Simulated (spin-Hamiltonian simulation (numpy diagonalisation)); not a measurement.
# Nb⁴⁺: resonance fields against angle

Each point is a computed resonance of Nb⁴⁺ at 9.5 GHz for one direction of the field in the zx plane. Spin S = 1/2; g = 1.9269, 1.9525 and 1.9083 along x, y and z; A(⁹³Nb) = −271, −218 and −766 MHz along x, y and z.

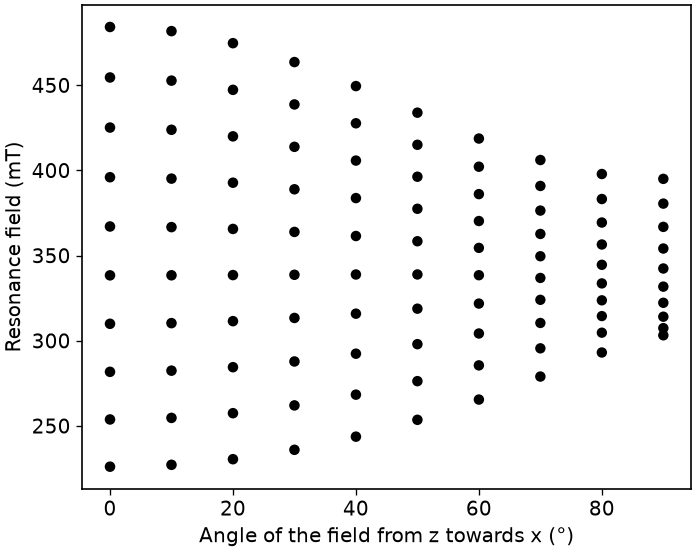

The ⁹³Nb nucleus, with spin 9/2, splits the resonance into ten. With the field along z the lines run from 226.1 to 484.2 mT, so |A| = g μ_B ΔB/h = 766 MHz for a mean step of 28.68 mT. With the field along x the lines run from 303.2 to 395.1 mT, so |A| = g μ_B ΔB/h = 275 MHz for a mean step of 10.21 mT.
